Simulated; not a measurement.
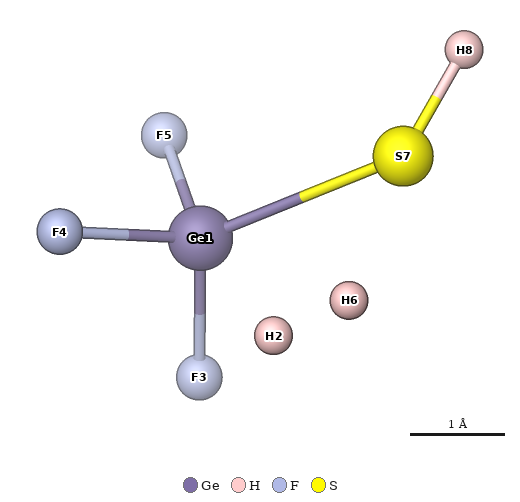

Figure 1. The input geometry (ball-and-stick view, seen at a tilt; atoms are numbered from 1 in the order of the input). Sticks mark near contacts. Bond lengths as drawn: F–Ge 1.75 Å, Ge–S 2.62 Å and H–S 1.35 Å.

GeH3SF3: geometry relaxation

GeH3SF3, computed with RKS B3LYP-D4/def2-SVP.

The input holds or restrains some coordinates. It belongs to a series of runs on one base structure; here: pulled along the bonds that form and break, towards end B. Figures and captions count atoms from 1; the log counts them from 0 in places.

Output
```
The last accepted step is kept in [file] (removed where the run ends without a failure and the disk answers)
Engine: dft, aarch64-unknown-linux-gnu
Functional definition: B3LYP
  parameter a0 = 0.2
  parameter ax = 0.72
  parameter ac = 0.81
  exchange = (1 - a0 - ax)*slater_x + ax*b88_x + a0*exact_x
  correlation = (1 - ac)*vwn_rpa_c + ac*lyp_c
1085 factors; integrals over basis functions are off by at most 2.8e-4 eV
mean field evaluation 1: about -75532.7621 eV, gradient 5.8e1 eV
mean field evaluation 2: about -75518.4642 eV, gradient 1.1e2 eV
mean field evaluation 4: about -75537.9356 eV, gradient 5.5e0 eV
mean field evaluation 8: about -75538.0412 eV, gradient 4.9e-2 eV
mean field evaluation 16: about -75538.0413 eV, gradient 7.3e-6 eV
mean field -75538.04125299 eV, -2775.9718145239 hartree, gradient 7.5e-6 eV, S^2 0.000000; 0 other end points of the search recorded, 0 dependent functions left out
the calculation of the forces begins
reference -75538.04147694 eV, -2775.9718227541 hartree; 39, 39 occupied and 68, 68 virtual orbitals, 1085 factors
relax step   1: F+E_penalty+E_count = -75538.33941018 eV  Δ(F+E_penalty+E_count) = +0.000e0 eV  max|allowed force component| = 2.754e0 eV/Å  E_restraint = 24.92069202 eV  max|allowed force component, restraints' pulls added| = 3.286e1 eV/Å  Δτ_max = 0.0000 Å  (28 SCF iters, accepted)
  distance Ge 0 - S 6 = 2.6243 Å
  distance H 5 - H 1 = 0.9726 Å
  distance Ge 0 - H 1 = 1.9968 Å
  distance H 5 - S 6 = 1.8023 Å
these checks for a lower state are left out or cut short: starts, cluster_reference, orbital_swaps, neighbouring_geometries, increment
1085 factors; integrals over basis functions are off by at most 3.8e-4 eV
mean field -75538.63673350 eV, -2775.9936980291 hartree, gradient 1.1e-5 eV, S^2 0.000000; 0 other end points of the search recorded, 0 dependent functions left out
[... from here on the field's lines of each further geometry are left out, up to the last ...]
relax step   2: F+E_penalty+E_count = -75538.91026713 eV  Δ(F+E_penalty+E_count) = -5.709e-1 eV  max|allowed force component| = 2.558e0 eV/Å  E_restraint = 10.55718529 eV  max|allowed force component, restraints' pulls added| = 1.604e1 eV/Å  Δτ_max = 0.1948 Å  (35 SCF iters, accepted)
relax step   3: F+E_penalty+E_count = -75538.76631111 eV  Δ(F+E_penalty+E_count) = +1.440e-1 eV  max|allowed force component| = 4.516e0 eV/Å  E_restraint = 2.81222068 eV  max|allowed force component, restraints' pulls added| = 6.099e0 eV/Å  Δτ_max = 0.1948 Å  (31 SCF iters, accepted)
relax step   4: F+E_penalty+E_count = -75539.49346310 eV  Δ(F+E_penalty+E_count) = -7.272e-1 eV  max|allowed force component| = 2.284e0 eV/Å  E_restraint = 0.26224837 eV  max|allowed force component, restraints' pulls added| = 1.940e0 eV/Å  Δτ_max = 0.1979 Å  (30 SCF iters, accepted)
relax step   5: F+E_penalty+E_count = -75540.18318552 eV  Δ(F+E_penalty+E_count) = -6.897e-1 eV  max|allowed force component| = 2.187e0 eV/Å  E_restraint = 0.10920711 eV  max|allowed force component, restraints' pulls added| = 1.047e0 eV/Å  Δτ_max = 0.1977 Å  (29 SCF iters, accepted)
relax step   6: F+E_penalty+E_count = -75540.51222094 eV  Δ(F+E_penalty+E_count) = -3.290e-1 eV  max|allowed force component| = 1.940e0 eV/Å  E_restraint = 0.10337017 eV  max|allowed force component, restraints' pulls added| = 8.852e-1 eV/Å  Δτ_max = 0.2000 Å  (29 SCF iters, accepted)
relax step   7: F+E_penalty+E_count = -75540.70197822 eV  Δ(F+E_penalty+E_count) = -1.898e-1 eV  max|allowed force component| = 1.925e0 eV/Å  E_restraint = 0.10211841 eV  max|allowed force component, restraints' pulls added| = 4.683e-1 eV/Å  Δτ_max = 0.1949 Å  (29 SCF iters, accepted)
relax step   8: F+E_penalty+E_count = -75540.80285200 eV  Δ(F+E_penalty+E_count) = -1.009e-1 eV  max|allowed force component| = 2.142e0 eV/Å  E_restraint = 0.11571986 eV  max|allowed force component, restraints' pulls added| = 2.432e-1 eV/Å  Δτ_max = 0.2000 Å  (29 SCF iters, accepted)
the calculation of the forces begins
reference -75540.51478449 eV, -2776.0627151302 hartree; 39, 39 occupied and 68, 68 virtual orbitals, 1085 factors
relax step   9: F+E_penalty+E_count = -75540.80179980 eV  Δ(F+E_penalty+E_count) = +1.052e-3 eV  max|allowed force component| = 2.248e0 eV/Å  E_restraint = 0.11010064 eV  max|allowed force component, restraints' pulls added| = 7.810e-2 eV/Å  Δτ_max = 0.0385 Å  (30 SCF iters, accepted)
```

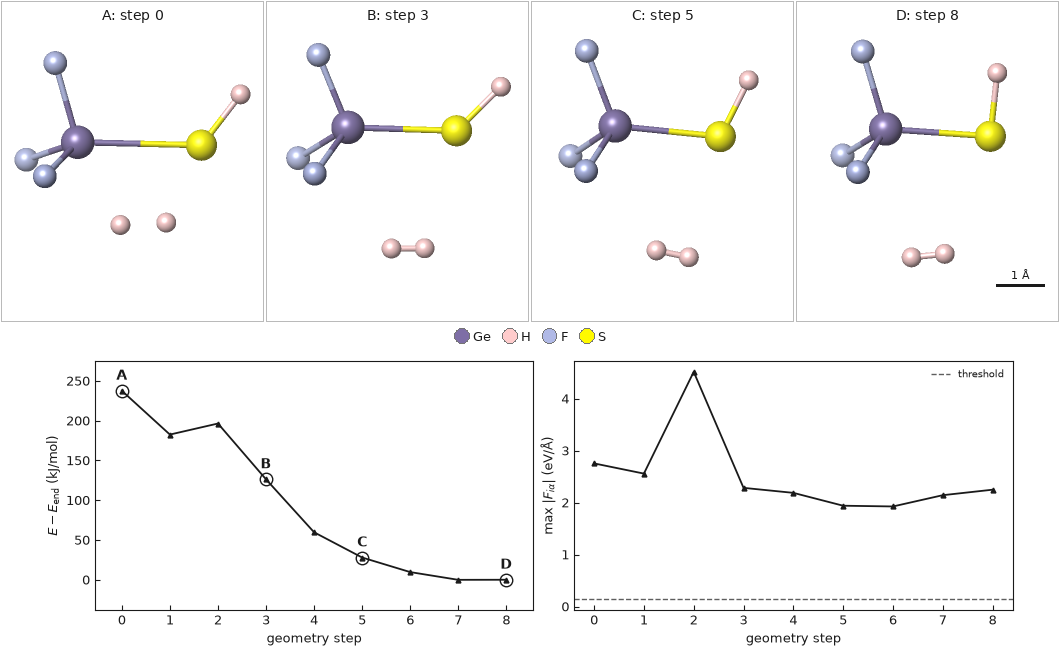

Figure 2. Frames of the restrained relaxation (ball-and-stick view, seen at a tilt) above the curves, on which the letters mark them (the first geometry is step 0 here and step 1 in the log).

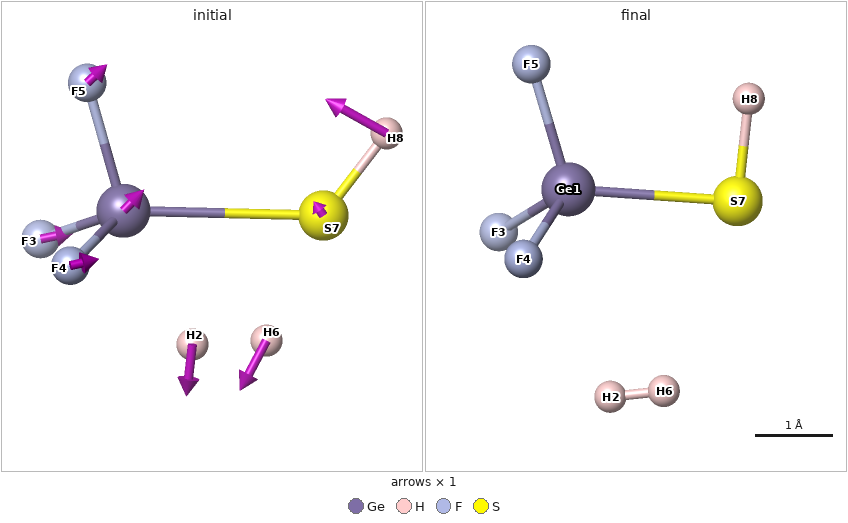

Figure 3. Before (left) and after (right) the restrained relaxation, at one scale (ball-and-stick view, seen at a tilt). The pink arrows give the displacements, at true length. The atom that moves furthest after the best rigid fit is H8 (0.93 Å). By element the largest moves are H 0.93 Å, F 0.46 Å, Ge 0.39 Å, S 0.23 Å. Among the contacts that change: Ge1–S7 2.624 → 2.230 Å, H2–H6 0.973 → 0.703 Å, Ge1–F3 1.752 → 1.720 Å. New bonds form: H2–H6 (0.97 → 0.70 Å). Among the angles that change: Ge1–S7–H8 125.3° → 91.1°, F3–Ge1–S7 121.7° → 113.5°, F3–Ge1–F5 98.3° → 106.5°. Over 8 geometry steps the energy falls by 237.6 kJ/mol. Largest force component: 2.8 eV/Å at the start, 2.2 eV/Å at the end. (Atoms are counted from 1 in the order of the input.)

```
  distance Ge 0 - S 6 = 2.2302 Å
  distance H 5 - H 1 = 0.7031 Å
  distance Ge 0 - H 1 = 2.8130 Å
  distance H 5 - S 6 = 2.6650 Å
1085 factors; integrals over basis functions are off by at most 3.6e-4 eV
mean field -75540.51456378 eV, -2776.0627070192 hartree, gradient 1.1e-5 eV, S^2 0.000000; 1 other end points of the search recorded, 0 dependent functions left out
the calculation of the forces begins
reference -75540.51478449 eV, -2776.0627151302 hartree; 39, 39 occupied and 68, 68 virtual orbitals, 1085 factors
Total energy: -75540.80202051 eV, -2776.0732708590 hartree
Atom 0 at    -0.659176    -0.209192    -0.330241 Å, force     0.263808     0.442118     0.098659 eV/Å
Atom 1 at     1.646313    -1.100252     1.012683 Å, force    -0.673287    -2.248104    -0.515998 eV/Å
Atom 2 at     0.157320    -1.423126    -1.234572 Å, force    -0.006468    -0.010220    -0.000751 eV/Å
Atom 3 at    -1.190439    -0.997868     1.102619 Å, force    -0.015609    -0.002040    -0.017141 eV/Å
Atom 4 at    -2.081219     0.189797    -1.219073 Å, force     0.060919     0.043710     0.024509 eV/Å
Atom 5 at     1.868332    -0.452421     1.172165 Å, force     0.817564     2.105625     0.612513 eV/Å
Atom 6 at     0.585955     1.600180     0.056454 Å, force    -0.471160    -0.332445    -0.218413 eV/Å
Atom 7 at    -0.327086     2.392882    -0.560035 Å, force     0.024233     0.001356     0.016622 eV/Å
Dipole moment:     0.180041     0.477395     0.020227 e Å
```

Trajectory as extended XYZ (Å, eV, eV/Å), 9 frames, from step=1 to step=9
```
8
Properties=species:S:1:pos:R:3:forces:R:3 step=1 energy=-75538.33941
Ge   -0.5909   -0.5764   -0.2483   -0.6660   0.7193  -0.3750
H     1.1431   -0.7006    0.7341    1.6088   1.5437   0.6114
F     0.0048   -1.8498   -1.2930    0.1387   0.6499   0.5690
F    -1.3694   -1.3511    1.1175    0.6496   0.4651  -0.4071
F    -2.0131   -0.1341   -1.1723    0.6880   0.2238   0.3795
H     1.6085    0.1450    0.8541   -0.8241  -2.7540   0.0010
S     0.7939    1.6092    0.1902   -1.3560  -1.1347  -0.5948
H     0.4231    2.8578   -0.1823   -0.2389   0.2868  -0.1840
8
Properties=species:S:1:pos:R:3:forces:R:3 step=2 energy=-75538.91027
Ge   -0.6599   -0.5067   -0.2966    0.6999  -0.3050   0.5530
H     1.3129   -0.6797    0.8246   -0.2061  -1.3754   0.0931
F     0.0014   -1.8315   -1.2812   -0.0630   1.2569   0.9304
F    -1.3597   -1.3393    1.1052    0.8783   0.8293  -0.8378
F    -2.0371   -0.1236   -1.1881   -1.0488   0.5618  -0.7043
H     1.6650   -0.0323    0.9120    0.5474   0.4886   0.2222
S     0.6637    1.6318    0.1149    0.6501  -2.5578   0.7032
H     0.4136    2.8812   -0.1909   -1.4579   1.1017  -0.9598
8
Properties=species:S:1:pos:R:3:forces:R:3 step=3 energy=-75538.76631
Ge   -0.7245   -0.4138   -0.3448    2.0068  -1.5067   1.4967
H     1.4584   -0.7335    0.9129   -2.2115  -4.5156  -0.4810
F    -0.0034   -1.7928   -1.2566   -0.2813   1.8368   1.0272
F    -1.3385   -1.3140    1.0809    0.9003   1.2633  -1.1642
F    -2.0837   -0.1079   -1.2178   -2.4241   0.7586  -1.5603
H     1.7825   -0.1628    0.9963    2.3380   4.0194   0.6208
S     0.5396    1.6317    0.0458    1.4983  -3.2477   1.2525
H     0.3697    2.8930   -0.2167   -1.8264   1.3920  -1.1917
8
Properties=species:S:1:pos:R:3:forces:R:3 step=4 energy=-75539.49346
Ge   -0.7655   -0.3206   -0.3782    1.1552  -1.6134   0.9558
H     1.5716   -0.8448    0.9925   -1.1326  -2.2836  -0.2526
F    -0.0024   -1.7013   -1.2225   -0.2202   1.7263   0.7021
F    -1.3022   -1.2451    1.0446    0.6260   1.2551  -0.9006
F    -2.1567   -0.0800   -1.2641   -1.6075   0.5270  -1.0215
H     1.9323   -0.2505    1.0913    1.2227   1.9698   0.3462
S     0.4662    1.5854    0.0102    1.6291  -2.2136   1.1675
H     0.2567    2.8569   -0.2738   -1.6727   0.6324  -0.9967
8
Properties=species:S:1:pos:R:3:forces:R:3 step=5 energy=-75540.18319
Ge   -0.7708   -0.2741   -0.3855    0.4816  -0.8753   0.3901
H     1.5928   -0.8845    1.0090   -1.3835  -2.1873  -0.4108
F     0.0220   -1.6066   -1.2081   -0.0352   1.0472   0.2863
F    -1.2723   -1.1643    1.0346    0.2775   0.8025  -0.3861
F    -2.1911   -0.0462   -1.2866   -0.6039   0.4108  -0.3892
H     2.0054   -0.3360    1.1449    1.4952   1.9127   0.5098
S     0.5193    1.5378    0.0428    0.7059  -0.4423   0.4207
H     0.0947    2.7739   -0.3511   -0.9376  -0.6683  -0.4208
8
Properties=species:S:1:pos:R:3:forces:R:3 step=6 energy=-75540.51222
Ge   -0.7671   -0.2633   -0.3825    0.3099  -0.2565   0.2147
H     1.6070   -0.8717    1.0008   -1.4136  -1.9398  -0.5342
F     0.0455   -1.5477   -1.2243   -0.0225   0.5601   0.1664
F    -1.2857   -1.1003    1.0456    0.1427   0.4170  -0.2206
F    -2.1837    0.0319   -1.2922   -0.2493   0.2753  -0.1695
H     2.0588   -0.3662    1.1824    1.5548   1.6532   0.6477
S     0.5478    1.4997    0.0639    0.5632  -0.7158   0.3763
H    -0.0226    2.6177   -0.3937   -0.8852   0.0065  -0.4807
8
Properties=species:S:1:pos:R:3:forces:R:3 step=7 energy=-75540.70198
Ge   -0.7405   -0.2408   -0.3687    0.2392   0.2691   0.1030
H     1.6194   -0.9205    1.0071   -1.3859  -1.9255  -0.5685
F     0.0718   -1.4954   -1.2242    0.0831   0.1333  -0.0330
F    -1.2764   -1.0520    1.0526   -0.0034   0.1410   0.0314
F    -2.1570    0.1019   -1.2837    0.0578   0.1924   0.0197
H     2.0614   -0.4084    1.1948    1.5306   1.6818   0.6762
S     0.5909    1.5069    0.0822   -0.4588  -0.0237  -0.2558
H    -0.1697    2.5083   -0.4600   -0.0626  -0.4683   0.0270
8
Properties=species:S:1:pos:R:3:forces:R:3 step=8 energy=-75540.80285
Ge   -0.6606   -0.2143   -0.3313    0.1211   0.5458   0.0008
H     1.6336   -1.1065    1.0274   -0.6845  -2.1423  -0.3987
F     0.1626   -1.4162   -1.2437    0.0061  -0.0426   0.0165
F    -1.1853   -0.9947    1.1078    0.0020  -0.0330  -0.0135
F    -2.0932    0.1620   -1.2193    0.1447   0.0406   0.0779
H     1.8700   -0.4551    1.1602    0.8250   2.0053   0.4941
S     0.5806    1.5988    0.0545   -0.4134  -0.2777  -0.1940
H    -0.3078    2.4259   -0.5557   -0.0010  -0.0962   0.0170
8
Properties=species:S:1:pos:R:3:forces:R:3 step=9 energy=-75540.80180
Ge   -0.6592   -0.2092   -0.3302    0.2638   0.4421   0.0987
H     1.6463   -1.1003    1.0127   -0.6733  -2.2481  -0.5160
F     0.1573   -1.4231   -1.2346   -0.0065  -0.0102  -0.0008
F    -1.1904   -0.9979    1.1026   -0.0156  -0.0020  -0.0171
F    -2.0812    0.1898   -1.2191    0.0609   0.0437   0.0245
H     1.8683   -0.4524    1.1722    0.8176   2.1056   0.6125
S     0.5860    1.6002    0.0565   -0.4712  -0.3324  -0.2184
H    -0.3271    2.3929   -0.5600    0.0242   0.0014   0.0166
```

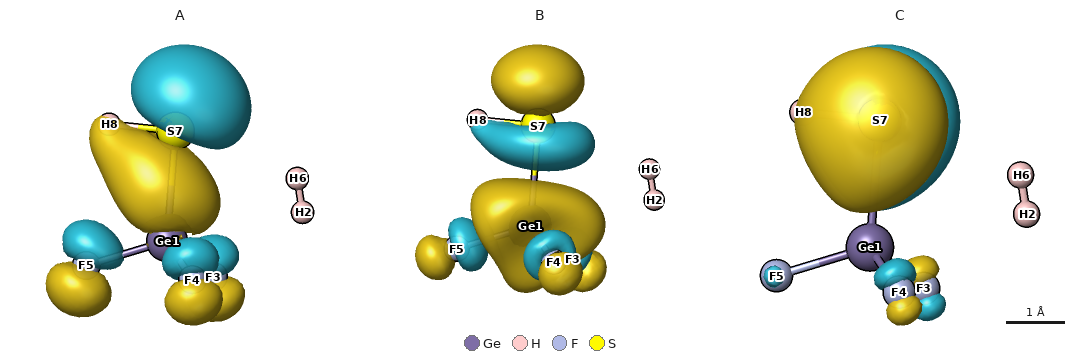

Figure 4. Three frontier orbitals at ±0.1 Å⁻³ᐟ² (yellow and cyan are the two phases). A is the HOMO−1 (−10.24 eV). C is the HOMO (−8.34 eV). B is the LUMO (−1.90 eV). By Hirshfeld shares it lies mainly on Ge1 (35 %), S7 (35 %), F5 (10 %), F4 (10 %) and F3 (10 %). The HOMO–LUMO gap is 6.44 eV between the orbital energies.

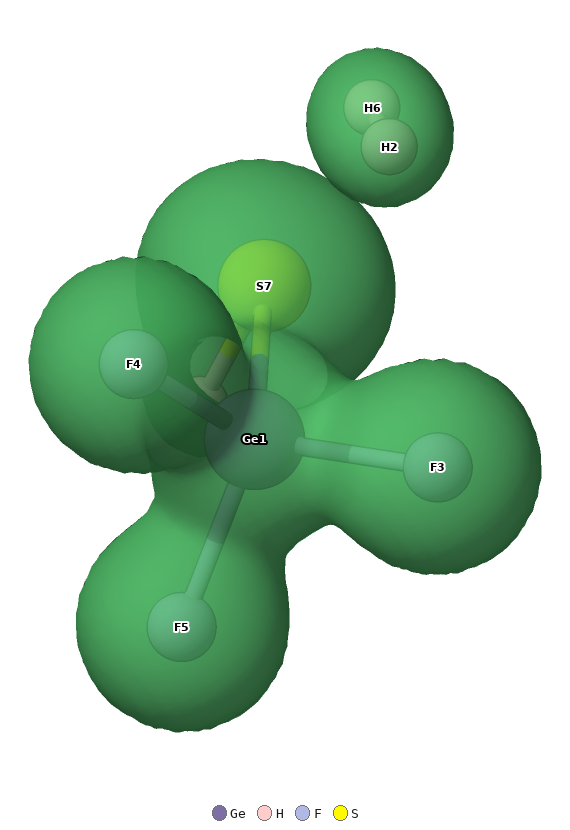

Figure 5. Isosurface of the total electron density at 0.4 e/Å³ (green), seen at an oblique angle. At this value the surface falls into two separate pieces. It is pinched off along the Ge···H (2.81 Å) contacts. On the grid the lowest density along these lines, outside the cores, is 0.05 e/Å³ (Ge···H, 2.81 Å), 0.95 e/Å³ (Ge–F, 1.72 Å), 0.69 e/Å³ (Ge–S, 2.23 Å) and 1.9 e/Å³ (H–H, 0.70 Å).

This output came from the following input.

Input file
```yaml
crystal:
  periodic: [false, false, false]
  atoms:
    - { symbol: Ge, position_ang: [-0.5909, -0.5764, -0.2483] }
    - { symbol: H, position_ang: [1.1431, -0.7006, 0.7341] }
    - { symbol: F, position_ang: [0.0048, -1.8498, -1.293] }
    - { symbol: F, position_ang: [-1.3694, -1.3511, 1.1175] }
    - { symbol: F, position_ang: [-2.0131, -0.1341, -1.1723] }
    - { symbol: H, position_ang: [1.6085, 0.145, 0.8541] }
    - { symbol: S, position_ang: [0.7939, 1.6092, 0.1902] }
    - { symbol: H, position_ang: [0.4231, 2.8578, -0.1823] }
basis:
  gaussian: { orbitals: def2-SVP }
hamiltonian:
  xc: b3lyp
  dispersion: d4
relax:
  f_tol: 0.15
  max_steps: 25
  restrain:
    - { distance: [0, 6], at: 2.25, k: 30.0 }
    - { distance: [5, 1], at: 0.62, k: 30.0 }
    - { distance: [0, 1], at: 2.81, k: 30.0 }
    - { distance: [5, 6], at: 2.66, k: 30.0 }
output:
  orbitals: {}
```

Launch command:
```bash
dft run input.yaml --threads 2 --pin off --max-ram 3072MiB --backend cpu --events-out ev --progress --plain --runs-dir out
```

Results in brief

| quantity | value |
| --- | --- |
| outcome | converged under the restraints of the input |
| total energy | −75540.8020 eV |
| mean-field energy | −75540.5148 eV |
| largest force (length of the vector) at the end, held atoms and coordinates included | 2.403 eV/Å |
| hardware | 2 threads of Arm Neoverse V1, 24 GiB of memory available, shared host |
| wall time | 32 s (CPU time 62 s) |
| peak memory | 0.26 GiB |
